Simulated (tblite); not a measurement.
**Geometry relaxation of C3H3F3**

The run: geometry relaxation of C3H3F3. Method and program: GFN2-xTB geometry optimisation, gas phase (tblite 0.8.0).

It belongs to a series of runs on one base structure; here: constitutional isomer.

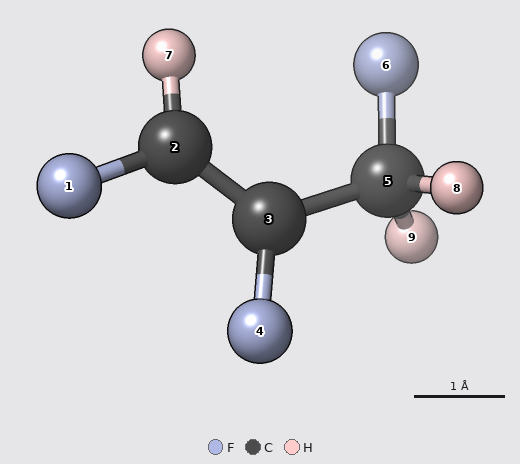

Figure 1. The structure as given in the input (ball-and-stick view, seen at a tilt; atoms are numbered from 1 in the order of the input). Bond lengths as drawn: C–C 1.33 to 1.50 Å, C–F 1.34 to 1.36 Å and C–H 1.08 to 1.09 Å.

Input
```
{"job": {"kind": "relax", "xc": "GFN2-xTB", "basis": "xTB"}, "charge": 0, "multiplicity": 1}
F      2.536600     0.203500    -0.325400
C      1.238600     0.496800    -0.053900
C      0.286500    -0.421400    -0.165000
F      0.617400    -1.650500    -0.597900
C     -1.159700    -0.151000     0.137300
F     -1.365800     1.133000     0.539900
H      1.128600     1.520000     0.274700
H     -1.761900    -0.307200    -0.759100
H     -1.506800    -0.817200     0.924200
```

The first line tells a small driver script what to run in tblite; the rest is the geometry in Å.

Run as:
```bash
OMP_NUM_THREADS=1 python <driver script> task.json out
```

Log
```
step      E/eV     max force
  0    -601.56813    0.847
  1    -601.59367    0.472
  2    -601.60490    0.377
  3    -601.61144    0.309
  4    -601.61590    0.236
  5    -601.61767    0.112
  6    -601.61896    0.127
  7    -601.62052    0.134
  8    -601.62158    0.087
  9    -601.62200    0.046
 10    -601.62216    0.040
 11    -601.62230    0.042
 12    -601.62243    0.036
 13    -601.62250    0.020
 14    -601.62252    0.014
 15    -601.62253    0.012
 16    -601.62255    0.012
 17    -601.62256    0.013
 18    -601.62258    0.014
 19    -601.62260    0.015
 20    -601.62261    0.011
 21    -601.62262    0.011
 22    -601.62263    0.008
```

Trajectory as extended XYZ (Å, eV, eV/Å), 11 of the 23 frames kept, from step=0 to step=22
```
9
Properties=species:S:1:pos:R:3:forces:R:3 step=0 energy=-601.56813
F     2.5366    0.2035   -0.3254   -0.6700   0.1320   0.0880
C     1.2386    0.4968   -0.0539    0.8440  -0.0620  -0.0330
C     0.2865   -0.4214   -0.1650    0.5160   0.6510   0.0290
F     0.6174   -1.6505   -0.5979   -0.5110  -0.0390   0.1130
C    -1.1597   -0.1510    0.1373    0.1160  -0.3290  -0.2870
F    -1.3658    1.1330    0.5399    0.1850  -0.0180   0.0400
H     1.1286    1.5200    0.2747   -0.1990  -0.1500  -0.0220
H    -1.7619   -0.3072   -0.7591   -0.1530  -0.0560  -0.1880
H    -1.5068   -0.8172    0.9242   -0.1280  -0.1290   0.2610
9
Properties=species:S:1:pos:R:3:forces:R:3 step=2 energy=-601.60490
F     2.5251    0.2061   -0.3247    0.3660  -0.0190  -0.0890
C     1.2599    0.5001   -0.0522   -0.1210  -0.0120   0.0730
C     0.2992   -0.4047   -0.1652    0.0200   0.0970  -0.0280
F     0.5983   -1.6495   -0.5930   -0.3300   0.0840   0.1070
C    -1.1546   -0.1600    0.1301    0.0290  -0.0350  -0.0090
F    -1.3588    1.1298    0.5404    0.1240  -0.1460  -0.0250
H     1.1215    1.5148    0.2740   -0.1250   0.0930   0.0470
H    -1.7669   -0.3096   -0.7661    0.0000  -0.0610  -0.0590
H    -1.5101   -0.8208    0.9315    0.0370  -0.0010  -0.0170
9
Properties=species:S:1:pos:R:3:forces:R:3 step=4 energy=-601.61590
F     2.5374    0.2074   -0.3288    0.1550   0.0680  -0.0090
C     1.2701    0.5042   -0.0473   -0.1710  -0.1610  -0.0240
C     0.3026   -0.3946   -0.1673    0.0020   0.0350   0.0150
F     0.5695   -1.6446   -0.5844   -0.0930  -0.0900  -0.0040
C    -1.1507   -0.1662    0.1257   -0.0880   0.0830   0.0400
F    -1.3485    1.1204    0.5395   -0.0030   0.0210   0.0070
H     1.1108    1.5168    0.2762   -0.0030   0.0920   0.0370
H    -1.7686   -0.3146   -0.7725    0.1020  -0.0510   0.0550
H    -1.5090   -0.8228    0.9336    0.1000   0.0030  -0.1160
9
Properties=species:S:1:pos:R:3:forces:R:3 step=7 energy=-601.62052
F     2.5461    0.2165   -0.3286   -0.1120   0.0640   0.0380
C     1.2692    0.5003   -0.0473    0.0540   0.0320  -0.0130
C     0.3000   -0.3952   -0.1677    0.0530  -0.0160  -0.0050
F     0.5505   -1.6510   -0.5818   -0.0560  -0.0240   0.0030
C    -1.1522   -0.1603    0.1267    0.0870   0.0170  -0.0120
F    -1.3476    1.1230    0.5409   -0.0510   0.0610   0.0150
H     1.1083    1.5188    0.2782    0.0100  -0.1070  -0.0250
H    -1.7608   -0.3210   -0.7713    0.0020   0.0050  -0.0290
H    -1.5000   -0.8252    0.9258    0.0130  -0.0330   0.0280
9
Properties=species:S:1:pos:R:3:forces:R:3 step=9 energy=-601.62200
F     2.5467    0.2248   -0.3269   -0.0030   0.0120   0.0070
C     1.2703    0.4991   -0.0480    0.0070  -0.0020  -0.0140
C     0.3014   -0.3960   -0.1682    0.0220  -0.0040  -0.0010
F     0.5370   -1.6558   -0.5801   -0.0050   0.0040   0.0010
C    -1.1490   -0.1562    0.1268    0.0270  -0.0140  -0.0020
F    -1.3498    1.1270    0.5422   -0.0320  -0.0140  -0.0110
H     1.1070    1.5148    0.2782   -0.0220  -0.0390  -0.0040
H    -1.7560   -0.3239   -0.7719    0.0020   0.0450  -0.0110
H    -1.4940   -0.8278    0.9227    0.0050   0.0120   0.0340
9
Properties=species:S:1:pos:R:3:forces:R:3 step=11 energy=-601.62230
F     2.5469    0.2266   -0.3263    0.0420   0.0000  -0.0060
C     1.2709    0.4986   -0.0490   -0.0050  -0.0170  -0.0090
C     0.3026   -0.3965   -0.1683   -0.0120  -0.0090   0.0010
F     0.5350   -1.6565   -0.5799    0.0100  -0.0120  -0.0050
C    -1.1473   -0.1564    0.1268   -0.0230  -0.0020   0.0070
F    -1.3519    1.1268    0.5418   -0.0090  -0.0160  -0.0070
H     1.1054    1.5123    0.2781   -0.0270   0.0110   0.0090
H    -1.7551   -0.3217   -0.7726    0.0140   0.0260   0.0040
H    -1.4928   -0.8273    0.9241    0.0120   0.0190   0.0070
9
Properties=species:S:1:pos:R:3:forces:R:3 step=13 energy=-601.62250
F     2.5488    0.2283   -0.3259    0.0140   0.0000  -0.0050
C     1.2714    0.4975   -0.0503    0.0010  -0.0060   0.0030
C     0.3031   -0.3976   -0.1684   -0.0060  -0.0060  -0.0020
F     0.5339   -1.6578   -0.5801    0.0080  -0.0110  -0.0040
C    -1.1469   -0.1565    0.1271   -0.0150   0.0060   0.0020
F    -1.3544    1.1261    0.5411    0.0100   0.0070   0.0050
H     1.1026    1.5104    0.2784   -0.0170   0.0090   0.0040
H    -1.7536   -0.3185   -0.7730    0.0020  -0.0040  -0.0010
H    -1.4912   -0.8260    0.9258    0.0010   0.0050  -0.0020
9
Properties=species:S:1:pos:R:3:forces:R:3 step=15 energy=-601.62253
F     2.5495    0.2288   -0.3260   -0.0070   0.0040   0.0000
C     1.2715    0.4972   -0.0503    0.0010   0.0000   0.0040
C     0.3030   -0.3981   -0.1685    0.0040  -0.0020  -0.0020
F     0.5340   -1.6585   -0.5802    0.0030   0.0000   0.0000
C    -1.1473   -0.1561    0.1272    0.0060   0.0020  -0.0020
F    -1.3543    1.1264    0.5413    0.0100   0.0060   0.0030
H     1.1014    1.5103    0.2786   -0.0090  -0.0080  -0.0020
H    -1.7533   -0.3182   -0.7731   -0.0030  -0.0030  -0.0020
H    -1.4909   -0.8257    0.9259   -0.0040   0.0020   0.0010
9
Properties=species:S:1:pos:R:3:forces:R:3 step=18 energy=-601.62258
F     2.5496    0.2300   -0.3262   -0.0070   0.0060   0.0040
C     1.2715    0.4964   -0.0498   -0.0080   0.0010  -0.0030
C     0.3034   -0.3991   -0.1690   -0.0010  -0.0020   0.0010
F     0.5348   -1.6595   -0.5806   -0.0030   0.0030   0.0010
C    -1.1470   -0.1556    0.1270    0.0080  -0.0060   0.0000
F    -1.3520    1.1274    0.5419    0.0090  -0.0080  -0.0080
H     1.0980    1.5091    0.2786    0.0030  -0.0040   0.0000
H    -1.7534   -0.3182   -0.7734    0.0010   0.0070   0.0080
H    -1.4913   -0.8245    0.9261   -0.0020   0.0030  -0.0030
9
Properties=species:S:1:pos:R:3:forces:R:3 step=20 energy=-601.62261
F     2.5492    0.2313   -0.3260    0.0030   0.0040   0.0030
C     1.2710    0.4959   -0.0497   -0.0050   0.0020  -0.0050
C     0.3036   -0.4000   -0.1692   -0.0030  -0.0050   0.0010
F     0.5351   -1.6601   -0.5808   -0.0020  -0.0060  -0.0020
C    -1.1462   -0.1556    0.1269   -0.0050  -0.0040   0.0030
F    -1.3498    1.1275    0.5418    0.0070  -0.0030  -0.0070
H     1.0957    1.5080    0.2786    0.0040   0.0090   0.0040
H    -1.7533   -0.3175   -0.7730    0.0010   0.0060   0.0040
H    -1.4916   -0.8235    0.9262    0.0000  -0.0020   0.0000
9
Properties=species:S:1:pos:R:3:forces:R:3 step=22 energy=-601.62263
F     2.5489    0.2325   -0.3256    0.0030   0.0010   0.0010
C     1.2702    0.4958   -0.0499    0.0010   0.0020  -0.0020
C     0.3036   -0.4009   -0.1693    0.0010  -0.0030   0.0000
F     0.5350   -1.6609   -0.5811    0.0000  -0.0070  -0.0020
C    -1.1458   -0.1559    0.1269   -0.0060   0.0000   0.0020
F    -1.3478    1.1275    0.5411    0.0030   0.0060  -0.0010
H     1.0945    1.5077    0.2789    0.0020   0.0060   0.0030
H    -1.7532   -0.3168   -0.7725   -0.0030   0.0010  -0.0050
H    -1.4920   -0.8231    0.9262   -0.0010  -0.0060   0.0050
```

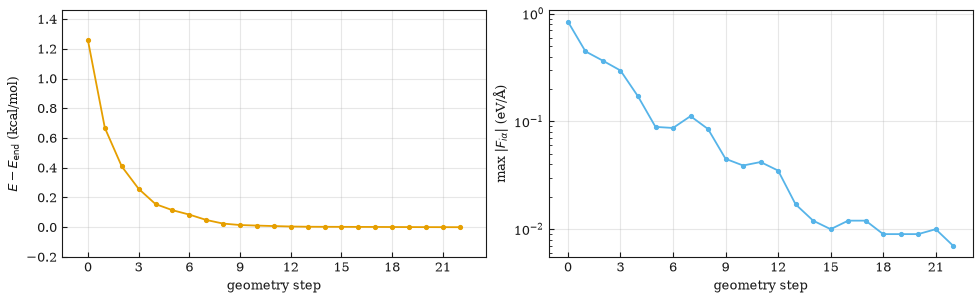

Figure 2. Progress of the relaxation, step by step (steps are counted from 0).

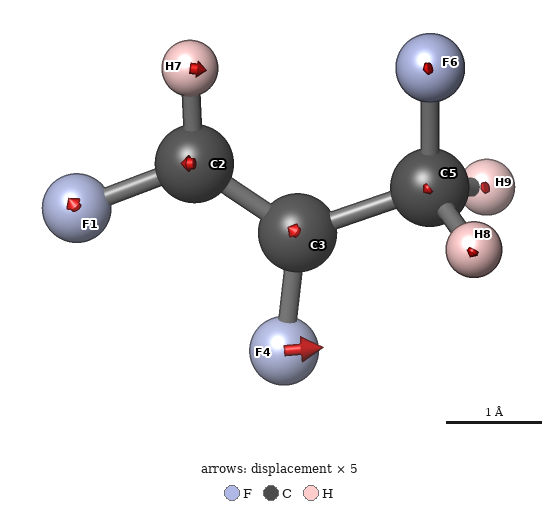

Figure 3. The starting structure with the displacements as red arrows, magnified 5 times (ball-and-stick view, seen at a tilt). The two geometries are laid on each other by the best rigid fit. The largest move after the best rigid fit is that of F4, 0.085 Å. Largest moves by element: F 0.085 Å, H 0.037 Å, C 0.032 Å. Among the contacts that change: F1–C2 1.358 → 1.334 Å, C5–H8 1.091 → 1.097 Å. Among the angles that change: F4–C3–C5 117.8° → 112.3°, C3–C2–H7 127.4° → 123.0°, C2–C3–F4 118.9° → 122.4°. Over 22 geometry steps the energy falls by 1.26 kcal/mol. The largest force component goes from 0.84 to 0.007 eV/Å. (Atoms are counted from 1 in the order of the input.)

Key numbers

| quantity | value |
| --- | --- |
| outcome | converged |
| total energy | −601.6226 eV |
| hardware | 1 CPU thread, shared host |
| peak memory | 0.18 GiB |

Cost: the GFN2-xTB geometry optimisation behind this (9 atoms in its input) took 0.12 s of wall time on one thread of Arm Neoverse N1. The machine was shared, so the time is rough.
